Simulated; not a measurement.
# 2H-WS₂ 4 layers, 2H (AA') from above and from the side

2H-WS₂ 4 layers, 2H (AA'); a = 3.155 Å in the plane. Cell and atoms were relaxed with PBE with D3(BJ) dispersion.

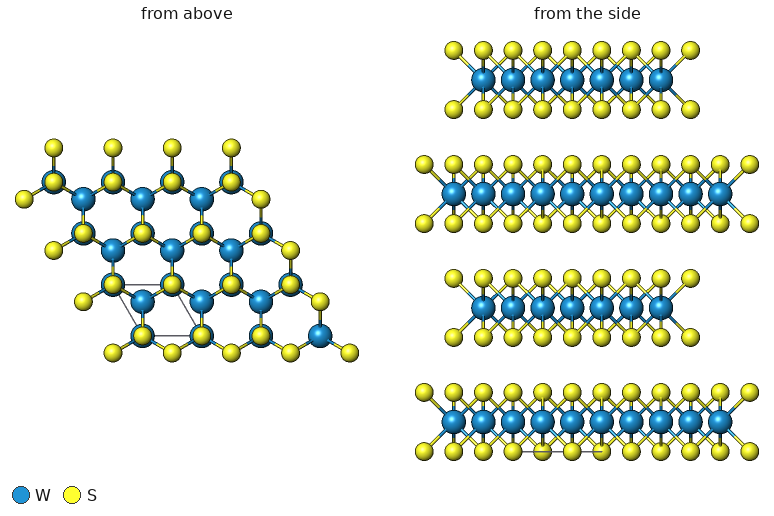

Four layers lie on one another. The gap between them, from the highest nuclei of one to the lowest of the next, measures 2.92 or 2.93 Å, and no bonds cross it. The closest atoms on its two sides are 3.45 Å apart. Around each W lie six S, at the corners of a trigonal prism, 2.41 Å away. Seen from above, the lower neighbours of W hide right under the upper ones, as in any trigonal prism that stands upright.

Run time: 2.4 min on 4 threads of Intel Xeon Platinum 8488C (Sapphire Rapids), shared host (cell relaxation, PBE-D3(BJ), WS2, 12 atoms, k-mesh 12×12×1, cutoff 420 eV).
